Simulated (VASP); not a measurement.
# Geometry relaxation of TiC$_{3}$ (part 1 of 6)

TiC$_{3}$ (Pmmn, 8 atoms in the cell), computed with Kohn-Sham DFT of a periodic cell, PBE, VASP PAW PBE potentials, recommended, no spin polarisation (VASP 6.6.1).

The structure was made by swapping elements on the sites of another compound; it need not be a known phase. The run did not end well.

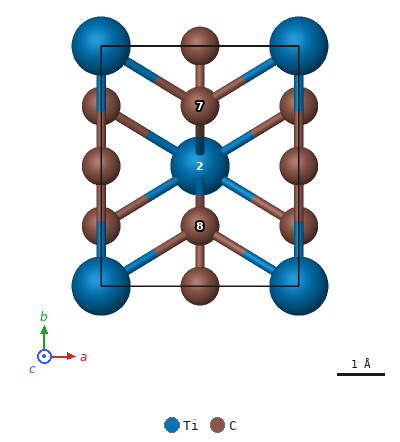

Figure 1. The structure as given in the input (ball-and-stick view of the cell of the calculation, along the c axis; atoms are numbered from 1 in the order of the input). An atom can appear more than once, as a periodic image.

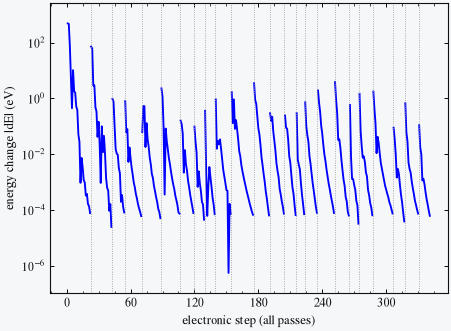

Figure 2. Convergence of the self-consistent field: energy change |dE| against the electronic step. Each stretch between dotted lines is the SCF of one geometry step of a relaxation. The 24 ionic steps take 8 to 22 electronic steps each. The density is held fixed in the first few steps, and dE rises again when its update begins.

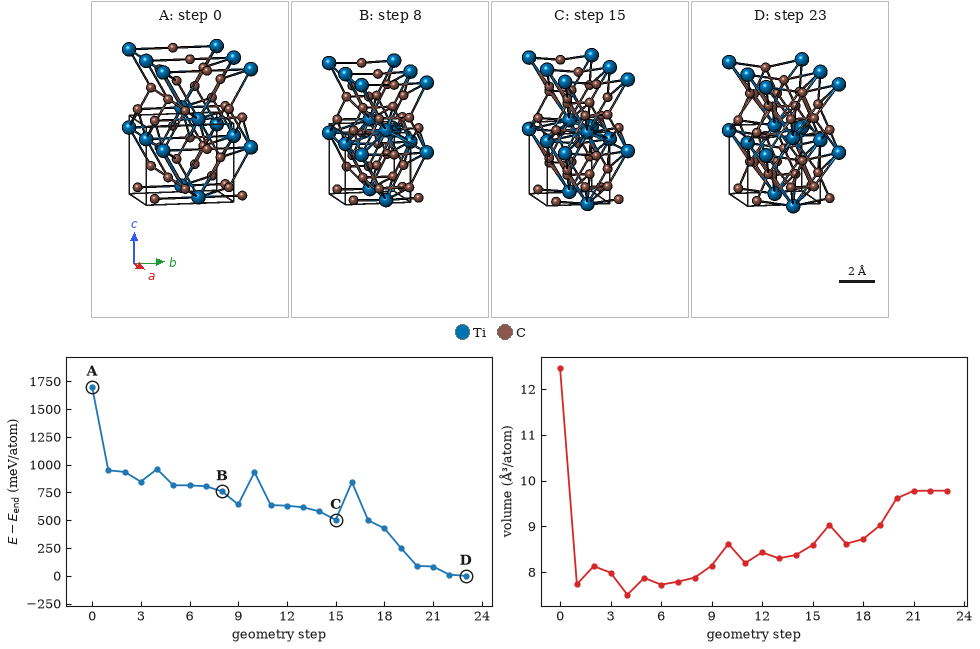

Figure 3. Frames of the relaxation (ball-and-stick view of the cell of the calculation, repeated 2 × 1 × 2, seen slightly off an axis) above the curves, on which the letters mark them (steps are counted from 0).

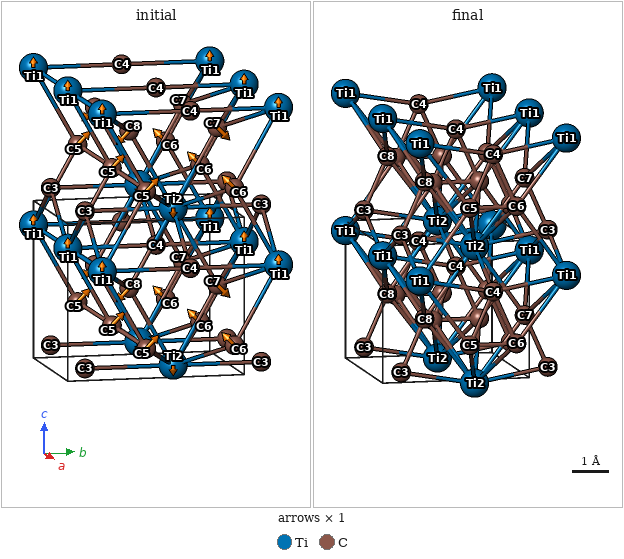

Figure 4. Before (left) and after (right) the relaxation, at one scale (ball-and-stick view of the cell of the calculation, repeated 2 × 1 × 2, seen slightly off an axis). The orange arrows give the displacements (without the part carried along by the change of the cell), at true length. The relaxation stopped without meeting its thresholds, so the last structure isn't shown to be converged. Over 23 geometry steps the energy falls by 1701 meV per atom. The largest force component goes from 0.82 to 2 eV/Å. The largest moves relative to the cell, 0.56 Å, are those of C5, C6, C7 and C8. Largest moves by element: C 0.56 Å, Ti 0.33 Å. The volume changes by −21.5 %, with a 4.251 → 4.601 Å (+8.2 %), b 5.163 → 4.292 Å (−16.9 %), c 4.544 → 3.962 Å (−12.8 %). Distances before and after: C5–C6 2.581 → 1.364 Å, C3–C7 2.613 → 1.669 Å, Ti1–C4 2.581 → 2.181 Å, Ti1–C5 2.613 → 2.408 Å. New bonds form: C3–C7 (2.61 → 1.67 Å), C3–C8 (2.61 → 1.67 Å), C4–C5 (2.61 → 1.67 Å), C4–C6 (2.61 → 1.67 Å). Among the angles that change: Ti2–C4–Ti2 112.9° → 134.8°, Ti1–C4–Ti1 180.0° → 159.5°, Ti1–C8–Ti2 87.5° → 73.3°. The space group stays Pmmn (No. 59). (Atoms are counted from 1 in the order of the input.)

The input that produced these results follows, with the program's output.

**INCAR**
```
PREC = Normal
ENCUT = 520
EDIFF = 1E-4
ISMEAR = 0
SIGMA = 0.15
LREAL = False
LASPH = True
NELM = 60
ALGO = Fast
ISIF = 3
LWAVE = False
LCHARG = False
GGA = PE
IBRION = 2
NSW = 24
EDIFFG = -0.08
```

**KPOINTS**
```
regular mesh
0
Gamma
  4 4 4
```

**POSCAR**
```
TiC3
1.0
    4.2508847300      0.0000000000      0.0000000000
    0.0000000000      5.1625878000      0.0000000000
    0.0000000000      0.0000000000      4.5435992900
Ti C
2 6
Direct
    0.0000000000      0.0000000000      0.8450000100
    0.5000000000      0.5000000000      0.1549999900
    0.5000000000      0.0000000000      0.1549999900
    0.0000000000      0.5000000000      0.8450000100
    0.0000000000      0.2500000000      0.3450000400
    0.0000000000      0.7500000000      0.3450000400
    0.5000000000      0.7500000000      0.6549999600
    0.5000000000      0.2500000000      0.6549999600
```

Command:
```bash
cat potpaw_PBE.64/Ti_sv/POTCAR potpaw_PBE.64/C/POTCAR > POTCAR
mpirun -np 1 vasp_std > vasp.out
```

**OSZICAR**
```
N       E                     dE             d eps       ncg     rms          rms(c)
DAV:   1     0.485567397409E+03    0.48557E+03   -0.22673E+04  1566   0.176E+03
DAV:   2     0.206979409997E+02   -0.46487E+03   -0.45072E+03  1576   0.491E+02
DAV:   3    -0.534968802010E+02   -0.74195E+02   -0.71950E+02  2772   0.151E+02
DAV:   4    -0.588683342050E+02   -0.53715E+01   -0.52561E+01  2225   0.394E+01
DAV:   5    -0.593127684771E+02   -0.44443E+00   -0.43415E+00  2474   0.890E+00    0.174E+01
RMM:   6    -0.490742403266E+02    0.10239E+02   -0.98916E+01  2365   0.465E+01    0.415E+00
RMM:   7    -0.509038820371E+02   -0.18296E+01   -0.23016E+01  2347   0.150E+01    0.664E+00
RMM:   8    -0.492926059920E+02    0.16113E+01   -0.52948E+00  2099   0.140E+01    0.281E+00
RMM:   9    -0.498011996268E+02   -0.50859E+00   -0.72925E+00  2251   0.792E+00    0.342E+00
RMM:  10    -0.494143136794E+02    0.38689E+00   -0.15301E+00  2126   0.758E+00    0.859E-01
RMM:  11    -0.494652310784E+02   -0.50917E-01   -0.37306E-01  2438   0.282E+00    0.604E-01
RMM:  12    -0.494930695746E+02   -0.27838E-01   -0.42390E-01  2436   0.224E+00    0.443E-01
RMM:  13    -0.494921258338E+02    0.94374E-03   -0.75022E-02  2174   0.177E+00    0.196E-01
RMM:  14    -0.494994546628E+02   -0.73288E-02   -0.78556E-02  2384   0.986E-01    0.200E-01
RMM:  15    -0.495029045657E+02   -0.34499E-02   -0.34122E-02  2385   0.612E-01    0.295E-01
RMM:  16    -0.495040960193E+02   -0.11915E-02   -0.15102E-02  2068   0.407E-01    0.307E-01
RMM:  17    -0.495050551412E+02   -0.95912E-03   -0.93243E-03  1932   0.312E-01    0.298E-01
RMM:  18    -0.495053834868E+02   -0.32835E-03   -0.58909E-03  1955   0.244E-01    0.289E-01
RMM:  19    -0.495057584849E+02   -0.37500E-03   -0.40157E-03  1647   0.183E-01    0.290E-01
RMM:  20    -0.495059236996E+02   -0.16521E-03   -0.20276E-03  1574   0.151E-01    0.289E-01
RMM:  21    -0.495060607616E+02   -0.13706E-03   -0.16420E-03  1364   0.132E-01    0.286E-01
RMM:  22    -0.495061381703E+02   -0.77409E-04   -0.82813E-04  1165   0.115E-01
   1 F= -.49506138E+02 E0= -.49475495E+02  d E =-.495061E+02
       N       E                     dE             d eps       ncg     rms          rms(c)
DAV:   1    -0.121468636739E+03   -0.71963E+02   -0.19963E+03  1648   0.414E+02    0.699E+01
RMM:   2    -0.603878213086E+02    0.61081E+02   -0.16461E+02  1997   0.126E+02    0.251E+01
RMM:   3    -0.575052766816E+02    0.28825E+01   -0.11141E+02  2066   0.617E+01    0.141E+01
RMM:   4    -0.545431820498E+02    0.29621E+01   -0.18789E+01  1765   0.378E+01    0.639E+00
RMM:   5    -0.550276812529E+02   -0.48450E+00   -0.15496E+01  2139   0.205E+01    0.492E+00
RMM:   6    -0.553649800184E+02   -0.33730E+00   -0.39247E+00  2148   0.141E+01    0.207E+00
RMM:   7    -0.553231738370E+02    0.41806E-01   -0.14988E+00  2185   0.860E+00    0.111E+00
RMM:   8    -0.554679184251E+02   -0.14474E+00   -0.85527E-01  2386   0.482E+00    0.132E+00
RMM:   9    -0.554901244105E+02   -0.22206E-01   -0.21032E-01  2665   0.222E+00    0.149E+00
RMM:  10    -0.554891897401E+02    0.93467E-03   -0.11447E-01  2402   0.171E+00    0.219E+00
RMM:  11    -0.555888344577E+02   -0.99645E-01   -0.11564E+00  2586   0.664E+00    0.185E+00
RMM:  12    -0.555770265091E+02    0.11808E-01   -0.74855E-02  2354   0.167E+00    0.183E+00
RMM:  13    -0.555317249586E+02    0.45302E-01   -0.73546E-02  2376   0.174E+00    0.967E-01
RMM:  14    -0.555208523183E+02    0.10873E-01   -0.15818E-01  2463   0.203E+00    0.912E-02
RMM:  15    -0.555222749242E+02   -0.14226E-02   -0.13281E-02  2181   0.831E-01    0.202E-01
RMM:  16    -0.555228976380E+02   -0.62271E-03   -0.96290E-03  2327   0.491E-01    0.876E-02
RMM:  17    -0.555233980334E+02   -0.50040E-03   -0.39140E-03  2254   0.330E-01    0.105E-01
RMM:  18    -0.555233040663E+02    0.93967E-04   -0.29928E-03  2220   0.301E-01    0.191E-02
RMM:  19    -0.555234671202E+02   -0.16305E-03   -0.19136E-03  2006   0.179E-01    0.333E-02
RMM:  20    -0.555234918160E+02   -0.24696E-04   -0.33317E-04  1339   0.117E-01
   2 F= -.55523492E+02 E0= -.55510633E+02  d E =-.601735E+01
       N       E                     dE             d eps       ncg     rms          rms(c)
DAV:   1    -0.564860821826E+02   -0.96262E+00   -0.22572E+01  2543   0.545E+01    0.949E+00
RMM:   2    -0.557273320973E+02    0.75875E+00   -0.82830E+00  1995   0.226E+01    0.255E+00
RMM:   3    -0.556242759881E+02    0.10306E+00   -0.93931E-01  2035   0.731E+00    0.136E+00
RMM:   4    -0.556088690490E+02    0.15407E-01   -0.44706E-01  2058   0.390E+00    0.536E-01
RMM:   5    -0.556193912977E+02   -0.10522E-01   -0.17341E-01  2302   0.259E+00    0.388E-01
RMM:   6    -0.556288614596E+02   -0.94702E-02   -0.78981E-02  2563   0.118E+00    0.401E-01
RMM:   7    -0.556320203045E+02   -0.31588E-02   -0.24064E-02  2343   0.684E-01    0.248E-01
RMM:   8    -0.556340974573E+02   -0.20772E-02   -0.19798E-02  2375   0.761E-01    0.901E-02
RMM:   9    -0.556342941591E+02   -0.19670E-03   -0.55435E-03  2124   0.411E-01    0.561E-02
RMM:  10    -0.556346360657E+02   -0.34191E-03   -0.35055E-03  1963   0.235E-01    0.605E-02
RMM:  11    -0.556347685453E+02   -0.13248E-03   -0.11114E-03  1557   0.158E-01    0.386E-02
RMM:  12    -0.556348501262E+02   -0.81581E-04   -0.87072E-04  1697   0.171E-01
   3 F= -.55634850E+02 E0= -.55621097E+02  d E =-.612871E+01
       N       E                     dE             d eps       ncg     rms          rms(c)
DAV:   1    -0.564371112689E+02   -0.80234E+00   -0.81038E+01  1624   0.979E+01    0.619E+00
RMM:   2    -0.563766062322E+02    0.60505E-01   -0.63827E+00  1982   0.234E+01    0.352E+00
RMM:   3    -0.562978495602E+02    0.78757E-01   -0.16713E+00  2313   0.965E+00    0.145E+00
RMM:   4    -0.563031263900E+02   -0.52768E-02   -0.54905E-01  2488   0.446E+00    0.277E-01
RMM:   5    -0.563204988956E+02   -0.17373E-01   -0.20188E-01  2676   0.233E+00    0.194E-01
RMM:   6    -0.563277737328E+02   -0.72748E-02   -0.83373E-02  2704   0.126E+00    0.156E-01
RMM:   7    -0.563310599325E+02   -0.32862E-02   -0.36757E-02  2561   0.800E-01    0.121E-01
RMM:   8    -0.563329225373E+02   -0.18626E-02   -0.20163E-02  2414   0.571E-01    0.424E-02
RMM:   9    -0.563338848913E+02   -0.96235E-03   -0.11231E-02  2150   0.415E-01    0.133E-02
RMM:  10    -0.563345324664E+02   -0.64758E-03   -0.71989E-03  1935   0.310E-01    0.125E-02
RMM:  11    -0.563349035237E+02   -0.37106E-03   -0.42217E-03  1822   0.242E-01    0.129E-02
RMM:  12    -0.563351596649E+02   -0.25614E-03   -0.29170E-03  1706   0.198E-01    0.180E-02
RMM:  13    -0.563353194337E+02   -0.15977E-03   -0.18993E-03  1616   0.168E-01    0.186E-02
RMM:  14    -0.563354342449E+02   -0.11481E-03   -0.14073E-03  1469   0.149E-01    0.195E-02
RMM:  15    -0.563355191343E+02   -0.84889E-04   -0.10782E-03  1449   0.136E-01    0.211E-02
RMM:  16    -0.563355793945E+02   -0.60260E-04   -0.80734E-04  1297   0.125E-01
   4 F= -.56335579E+02 E0= -.56319835E+02  d E =-.700729E+00
       N       E                     dE             d eps       ncg     rms          rms(c)
DAV:   1    -0.562742230473E+02    0.61296E-01   -0.59109E+02  1670   0.258E+02    0.179E+01
RMM:   2    -0.557441188402E+02    0.53010E+00   -0.47313E+01  1966   0.607E+01    0.115E+01
RMM:   3    -0.552190792140E+02    0.52504E+00   -0.13498E+01  2279   0.269E+01    0.442E+00
RMM:   4    -0.552371532798E+02   -0.18074E-01   -0.44556E+00  2456   0.126E+01    0.115E+00
RMM:   5    -0.553666031271E+02   -0.12945E+00   -0.14450E+00  2670   0.595E+00    0.672E-01
RMM:   6    -0.554015342259E+02   -0.34931E-01   -0.40295E-01  2608   0.297E+00    0.605E-01
RMM:   7    -0.554200804907E+02   -0.18546E-01   -0.20443E-01  2678   0.175E+00    0.204E-01
RMM:   8    -0.554276917138E+02   -0.76112E-02   -0.88049E-02  2662   0.111E+00    0.830E-02
RMM:   9    -0.554320427378E+02   -0.43510E-02   -0.48959E-02  2520   0.714E-01    0.917E-02
RMM:  10    -0.554339988936E+02   -0.19562E-02   -0.23741E-02  2321   0.520E-01    0.236E-02
RMM:  11    -0.554353953821E+02   -0.13965E-02   -0.15606E-02  2029   0.360E-01    0.229E-02
RMM:  12    -0.554361125285E+02   -0.71715E-03   -0.82223E-03  1807   0.263E-01    0.271E-02
RMM:  13    -0.554365780563E+02   -0.46553E-03   -0.54043E-03  1743   0.218E-01    0.155E-02
RMM:  14    -0.554368632763E+02   -0.28522E-03   -0.33002E-03  1627   0.176E-01    0.221E-02
RMM:  15    -0.554370549134E+02   -0.19164E-03   -0.22530E-03  1433   0.145E-01    0.266E-02
RMM:  16    -0.554371650894E+02   -0.11018E-03   -0.14046E-03  1427   0.130E-01    0.216E-02
RMM:  17    -0.554372497786E+02   -0.84689E-04   -0.10740E-03  1352   0.119E-01    0.246E-02
RMM:  18    -0.554373005202E+02   -0.50742E-04   -0.70313E-04  1205   0.106E-01
   5 F= -.55437301E+02 E0= -.55424485E+02  d E =0.197550E+00
       N       E                     dE             d eps       ncg     rms          rms(c)
DAV:   1    -0.577164568172E+02   -0.22792E+01   -0.34273E+02  1668   0.206E+02    0.159E+01
RMM:   2    -0.565487566758E+02    0.11677E+01   -0.28767E+01  2001   0.508E+01    0.716E+00
RMM:   3    -0.564527094623E+02    0.96047E-01   -0.83274E+00  2382   0.211E+01    0.394E+00
RMM:   4    -0.564523519147E+02    0.35755E-03   -0.27060E+00  2451   0.976E+00    0.934E-01
RMM:   5    -0.565351758493E+02   -0.82824E-01   -0.96992E-01  2650   0.509E+00    0.546E-01
RMM:   6    -0.565650391274E+02   -0.29863E-01   -0.35667E-01  2674   0.279E+00    0.338E-01
RMM:   7    -0.565799300063E+02   -0.14891E-01   -0.16200E-01  2635   0.181E+00    0.131E-01
RMM:   8    -0.565870952420E+02   -0.71652E-02   -0.83707E-02  2572   0.126E+00    0.133E-01
RMM:   9    -0.565914127124E+02   -0.43175E-02   -0.47277E-02  2497   0.893E-01    0.115E-01
RMM:  10    -0.565937341079E+02   -0.23214E-02   -0.25459E-02  2214   0.655E-01    0.983E-02
RMM:  11    -0.565950946032E+02   -0.13605E-02   -0.15403E-02  2373   0.583E-01    0.487E-02
RMM:  12    -0.565959397742E+02   -0.84517E-03   -0.92779E-03  1990   0.412E-01    0.180E-02
RMM:  13    -0.565965145713E+02   -0.57480E-03   -0.60661E-03  1737   0.309E-01    0.160E-02
RMM:  14    -0.565968441232E+02   -0.32955E-03   -0.35098E-03  1610   0.253E-01    0.163E-02
RMM:  15    -0.565970717055E+02   -0.22758E-03   -0.24619E-03  1682   0.220E-01    0.226E-02
RMM:  16    -0.565972234300E+02   -0.15172E-03   -0.16042E-03  1572   0.189E-01    0.412E-02
RMM:  17    -0.565973045546E+02   -0.81125E-04   -0.10162E-03  1487   0.177E-01    0.946E-03
RMM:  18    -0.565973787857E+02   -0.74231E-04   -0.89611E-04  1597   0.156E-01
   6 F= -.56597379E+02 E0= -.56580646E+02  d E =-.962529E+00
       N       E                     dE             d eps       ncg     rms          rms(c)
DAV:   1    -0.567565219868E+02   -0.15922E+00   -0.59380E+01  1696   0.852E+01    0.573E+00
RMM:   2    -0.566378150335E+02    0.11871E+00   -0.46982E+00  2012   0.202E+01    0.321E+00
RMM:   3    -0.565833517432E+02    0.54463E-01   -0.12976E+00  2347   0.859E+00    0.133E+00
RMM:   4    -0.565811726321E+02    0.21791E-02   -0.38362E-01  2493   0.390E+00    0.245E-01
RMM:   5    -0.565950894176E+02   -0.13917E-01   -0.15595E-01  2653   0.203E+00    0.174E-01
RMM:   6    -0.565995277715E+02   -0.44384E-02   -0.53557E-02  2624   0.109E+00    0.160E-01
RMM:   7    -0.566020780173E+02   -0.25502E-02   -0.27301E-02  2534   0.680E-01    0.102E-01
RMM:   8    -0.566031814244E+02   -0.11034E-02   -0.12053E-02  2302   0.491E-01    0.306E-02
RMM:   9    -0.566038318647E+02   -0.65044E-03   -0.72646E-03  2023   0.344E-01    0.225E-02
RMM:  10    -0.566041792836E+02   -0.34742E-03   -0.38929E-03  1856   0.254E-01    0.313E-02
RMM:  11    -0.566043906565E+02   -0.21137E-03   -0.23902E-03  1697   0.202E-01    0.325E-02
RMM:  12    -0.566045205855E+02   -0.12993E-03   -0.15110E-03  1642   0.173E-01    0.379E-02
RMM:  13    -0.566045987256E+02   -0.78140E-04   -0.95354E-04  1459   0.146E-01
   7 F= -.56604599E+02 E0= -.56589813E+02  d E =-.969749E+00
       N       E                     dE             d eps       ncg     rms          rms(c)
DAV:   1    -0.567025362893E+02   -0.98016E-01   -0.10960E+01  1776   0.371E+01    0.261E+00
RMM:   2    -0.566752325795E+02    0.27304E-01   -0.90746E-01  2079   0.888E+00    0.134E+00
RMM:   3    -0.566639412853E+02    0.11291E-01   -0.22874E-01  2415   0.361E+00    0.594E-01
RMM:   4    -0.566632652475E+02    0.67604E-03   -0.72130E-02  2426   0.169E+00    0.175E-01
RMM:   5    -0.566656938177E+02   -0.24286E-02   -0.30425E-02  2579   0.984E-01    0.988E-02
RMM:   6    -0.566666291913E+02   -0.93537E-03   -0.12198E-02  2551   0.544E-01    0.780E-02
RMM:   7    -0.566671251538E+02   -0.49596E-03   -0.54255E-03  2124   0.324E-01    0.762E-02
RMM:   8    -0.566673207338E+02   -0.19558E-03   -0.23870E-03  2014   0.260E-01    0.479E-02
RMM:   9    -0.566674774188E+02   -0.15668E-03   -0.15792E-03  1779   0.208E-01    0.408E-02
RMM:  10    -0.566675223588E+02   -0.44940E-04   -0.69006E-04  1506   0.152E-01
   8 F= -.56667522E+02 E0= -.56650800E+02  d E =-.103267E+01
       N       E                     dE             d eps       ncg     rms          rms(c)
DAV:   1    -0.570266846404E+02   -0.35921E+00   -0.19175E+01  1631   0.456E+01    0.253E+00
RMM:   2    -0.570292734666E+02   -0.25888E-02   -0.12204E+00  1975   0.997E+00    0.123E+00
RMM:   3    -0.570292119159E+02    0.61551E-04   -0.33952E-01  2265   0.425E+00    0.575E-01
RMM:   4    -0.570298940282E+02   -0.68211E-03   -0.10832E-01  2403   0.208E+00    0.133E-01
RMM:   5    -0.570333627842E+02   -0.34688E-02   -0.42270E-02  2604   0.107E+00    0.152E-01
RMM:   6    -0.570348772489E+02   -0.15145E-02   -0.17045E-02  2564   0.548E-01    0.128E-01
RMM:   7    -0.570355645194E+02   -0.68727E-03   -0.68305E-03  2262   0.369E-01    0.366E-02
RMM:   8    -0.570358471564E+02   -0.28264E-03   -0.35831E-03  2062   0.247E-01    0.125E-02
RMM:   9    -0.570360058338E+02   -0.15868E-03   -0.18372E-03  1709   0.170E-01    0.126E-02
RMM:  10    -0.570360764649E+02   -0.70631E-04   -0.89979E-04  1518   0.132E-01
```

Run time: the PBE cell relaxation behind this (8 atoms in its input) lasted 27 min of wall time on one MPI rank of AMD EPYC 7R43 (Zen 3). The host was shared with other jobs, which can slow a run.
